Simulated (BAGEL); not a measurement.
# C5H8 (trans-1,3-Pentadiene) at HF/STO-3G (density fitting with cc-pvqz-jkfit)

What is the vertical ionisation energy of C5H8 (trans-1,3-Pentadiene) at HF/STO-3G (density fitting with cc-pvqz-jkfit)? 

The calculation is run with BAGEL 1.2.2.

1 further run of the same task is left out (it didn't finish). Runs told in other sessions of the task aren't counted.

## (1) The molecule

C5H8: 13 atoms, total charge 0, spin state singlet. SMILES: `C=C/C=C/C`. Geometry: relaxed at PBE0-D4/def2-TZVP. This is one conformer, not always the lowest.

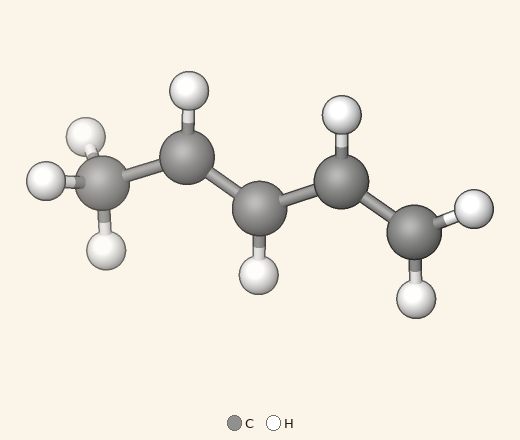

The structure, seen from a chosen angle (carbon grey, hydrogen white).

## (2) The energy at HF/STO-3G (density fitting with cc-pvqz-jkfit)

calc.json

```json
{ "bagel": [

{
  "title": "molecule",
  "basis": "sto-3g",
  "df_basis": "cc-pvqz-jkfit",
  "angstrom": true,
  "geometry": [
    { "atom": "C", "xyz": [      -0.758060,       2.043110,      -1.521230 ] },
    { "atom": "C", "xyz": [      -0.501900,       1.414260,      -0.374400 ] },
    { "atom": "C", "xyz": [      -0.026830,       0.051100,      -0.276790 ] },
    { "atom": "C", "xyz": [       0.226930,      -0.570240,       0.876690 ] },
    { "atom": "C", "xyz": [       0.714830,      -1.968530,       1.005770 ] },
    { "atom": "H", "xyz": [      -0.618950,       1.549280,      -2.477690 ] },
    { "atom": "H", "xyz": [      -1.112770,       3.066110,      -1.541210 ] },
    { "atom": "H", "xyz": [      -0.652540,       1.940440,       0.566300 ] },
    { "atom": "H", "xyz": [       0.126350,      -0.482780,      -1.213720 ] },
    { "atom": "H", "xyz": [       0.068030,      -0.021000,       1.803780 ] },
    { "atom": "H", "xyz": [       0.016570,      -2.577800,       1.589290 ] },
    { "atom": "H", "xyz": [       0.844810,      -2.439060,       0.029420 ] },
    { "atom": "H", "xyz": [       1.673530,      -2.004880,       1.533810 ] }
  ]
},

{ "title": "hf" },

{ "title": "print", "file": "orbitals.molden", "orbitals": true }

]}
```

Command:

```console
$ BAGEL_NUM_THREADS=1 BAGEL calc.json > calc.out
```

Log:

```text
* using 1 threads per process

  ===============================================================
  ===============================================================

  *** Geometry ***

  { "atom" : "C", "xyz" : [     -1.432526,      3.860918,     -2.874708 ] },
  { "atom" : "C", "xyz" : [     -0.948454,      2.672564,     -0.707513 ] },
  { "atom" : "C", "xyz" : [     -0.050701,      0.096565,     -0.523057 ] },
  { "atom" : "C", "xyz" : [      0.428836,     -1.077597,      1.656704 ] },
  { "atom" : "C", "xyz" : [      1.350833,     -3.719983,      1.900630 ] },
  { "atom" : "H", "xyz" : [     -1.169646,      2.927715,     -4.682156 ] },
  { "atom" : "H", "xyz" : [     -2.102831,      5.794108,     -2.912465 ] },
  { "atom" : "H", "xyz" : [     -1.233122,      3.666900,      1.070152 ] },
  { "atom" : "H", "xyz" : [      0.238767,     -0.912322,     -2.293598 ] },
  { "atom" : "H", "xyz" : [      0.128558,     -0.039684,      3.408650 ] },
  { "atom" : "H", "xyz" : [      0.031313,     -4.871336,      3.003323 ] },
  { "atom" : "H", "xyz" : [      1.596460,     -4.609155,      0.055596 ] },
  { "atom" : "H", "xyz" : [      3.162513,     -3.788674,      2.898481 ] },

  Number of auxiliary basis functions:      938

  Since a DF basis is specified, we compute 2- and 3-index integrals:
    o Being stored without compression. Storage requirement is 0.008 GB

  Number of basis functions:       33
  Number of electrons      :       38

    * METHOD: MOLECULE                             0.99

  *** RHF ***

  === Nuclear Repulsion ===
   154.1187462839

      * DIIS with orbital gradients will be used.

  === RHF iteration (sto-3g) ===
      0       -191.57010638          0.00742146           0.06
      1       -191.60127023          0.00209582           0.06
      2       -191.60354752          0.00066519           0.05
      3       -191.60370326          0.00009877           0.05
      4       -191.60370742          0.00002689           0.05
      5       -191.60370792          0.00000343           0.05
      6       -191.60370793          0.00000138           0.06
      7       -191.60370793          0.00000070           0.06
      8       -191.60370793          0.00000016           0.06
      9       -191.60370793          0.00000002           0.06
     10       -191.60370793          0.00000001           0.06
    * SCF iteration converged.

    * Permanent dipole moment:
           (   -0.041793,     0.111235,    -0.099185) a.u.

    * METHOD: HF                                   0.74

    * METHOD: PRINT                                0.00

  ===============================================================
```

Run time: 1.9 s. Hardware: 1 thread of Arm Neoverse V1, shared host; peak memory 0.092 GiB.

## (3) The doublet cation at the same level

calc.json

```json
{ "bagel" : [

{
  "title" : "molecule",
  "basis" : "sto-3g",
  "df_basis" : "cc-pvqz-jkfit",
  "angstrom" : "true",
  "geometry" : [
    { "atom" : "C", "xyz" : [      -0.758060,       2.043110,      -1.521230 ] },
    { "atom" : "C", "xyz" : [      -0.501900,       1.414260,      -0.374400 ] },
    { "atom" : "C", "xyz" : [      -0.026830,       0.051100,      -0.276790 ] },
    { "atom" : "C", "xyz" : [       0.226930,      -0.570240,       0.876690 ] },
    { "atom" : "C", "xyz" : [       0.714830,      -1.968530,       1.005770 ] },
    { "atom" : "H", "xyz" : [      -0.618950,       1.549280,      -2.477690 ] },
    { "atom" : "H", "xyz" : [      -1.112770,       3.066110,      -1.541210 ] },
    { "atom" : "H", "xyz" : [      -0.652540,       1.940440,       0.566300 ] },
    { "atom" : "H", "xyz" : [       0.126350,      -0.482780,      -1.213720 ] },
    { "atom" : "H", "xyz" : [       0.068030,      -0.021000,       1.803780 ] },
    { "atom" : "H", "xyz" : [       0.016570,      -2.577800,       1.589290 ] },
    { "atom" : "H", "xyz" : [       0.844810,      -2.439060,       0.029420 ] },
    { "atom" : "H", "xyz" : [       1.673530,      -2.004880,       1.533810 ] }
  ]
},

{
  "title" : "uhf",
  "charge" : 1,
  "nopen" : 1
},

{
  "title" : "print",
  "file" : "orbitals.molden",
  "orbitals" : "true"
}

]}
```

Command:

```console
$ BAGEL_NUM_THREADS=1 BAGEL calc.json > calc.out
```

Log:

```text
* using 1 threads per process

  ===============================================================
  ===============================================================

  *** Geometry ***

  { "atom" : "C", "xyz" : [     -1.432526,      3.860918,     -2.874708 ] },
  { "atom" : "C", "xyz" : [     -0.948454,      2.672564,     -0.707513 ] },
  { "atom" : "C", "xyz" : [     -0.050701,      0.096565,     -0.523057 ] },
  { "atom" : "C", "xyz" : [      0.428836,     -1.077597,      1.656704 ] },
  { "atom" : "C", "xyz" : [      1.350833,     -3.719983,      1.900630 ] },
  { "atom" : "H", "xyz" : [     -1.169646,      2.927715,     -4.682156 ] },
  { "atom" : "H", "xyz" : [     -2.102831,      5.794108,     -2.912465 ] },
  { "atom" : "H", "xyz" : [     -1.233122,      3.666900,      1.070152 ] },
  { "atom" : "H", "xyz" : [      0.238767,     -0.912322,     -2.293598 ] },
  { "atom" : "H", "xyz" : [      0.128558,     -0.039684,      3.408650 ] },
  { "atom" : "H", "xyz" : [      0.031313,     -4.871336,      3.003323 ] },
  { "atom" : "H", "xyz" : [      1.596460,     -4.609155,      0.055596 ] },
  { "atom" : "H", "xyz" : [      3.162513,     -3.788674,      2.898481 ] },

  Number of auxiliary basis functions:      938

  Since a DF basis is specified, we compute 2- and 3-index integrals:
    o Being stored without compression. Storage requirement is 0.008 GB

  Number of basis functions:       33
  Number of electrons      :       38

    * METHOD: MOLECULE                             0.97

  *** Open-shell HF ***

  === Nuclear Repulsion ===
   154.1187462839

      * DIIS with orbital gradients will be used.

  === UHF iteration (sto-3g) ===
      0       -191.31978712          0.02147058           0.11
      1       -191.38325074          0.00441453           0.11
      2       -191.38885972          0.00152335           0.12
      3       -191.39100304          0.00076855           0.12
      4       -191.39212714          0.00060318           0.11
      5       -191.39324399          0.00037893           0.11
      6       -191.39364327          0.00016403           0.11
      7       -191.39368681          0.00009760           0.11
      8       -191.39369345          0.00008007           0.11
      9       -191.39370968          0.00003988           0.11
     10       -191.39371269          0.00001576           0.11
     11       -191.39371303          0.00000967           0.11
     12       -191.39371314          0.00000554           0.11
     13       -191.39371316          0.00000386           0.11
     14       -191.39371318          0.00000227           0.11
     15       -191.39371319          0.00000118           0.11
     16       -191.39371319          0.00000080           0.12
     17       -191.39371320          0.00000052           0.12
     18       -191.39371320          0.00000030           0.12
     19       -191.39371320          0.00000006           0.11
     20       -191.39371320          0.00000003           0.11
     21       -191.39371320          0.00000001           0.12
     22       -191.39371320          0.00000000           0.11
    * SCF iteration converged.

    * S^2 (UHF) is 0.8992

    * Permanent dipole moment:
           (    0.135385,    -0.384295,     0.072050) a.u.

    * METHOD: UHF                                  2.74

    * METHOD: PRINT                                0.00

  ===============================================================
```

Run time: 3.9 s. Hardware: 1 thread of Arm Neoverse V1, shared host; peak memory 0.092 GiB.

## (4) Summary of results

At HF/STO-3G (density fitting with cc-pvqz-jkfit):

| quantity | value |
| --- | --- |
| singlet C5H8: total energy | -191.60371 Eh |
| singlet C5H8: dipole moment | 0.39 D |
| singlet C5H8: HOMO energy | -6.85 eV |
| singlet C5H8: LUMO energy | 6.72 eV |
| singlet C5H8: HOMO–LUMO gap | 13.58 eV |
| doublet cation: total energy | -191.39371 Eh |
| doublet cation: ⟨S²⟩ | 0.899 |
| vertical ionisation energy (to the doublet cation) | 5.714 eV |

**Reading.** Removing an electron at fixed nuclei costs 5.71 eV (132 kcal/mol). The negative HOMO energy of the first species, 6.85 eV, lies 1.14 eV above that difference. In a minimal basis such a difference can be off by several eV, whatever the method. ⟨S²⟩ (doublet cation) is 0.90 where a pure doublet has 0.75: the reference is spin-contaminated.
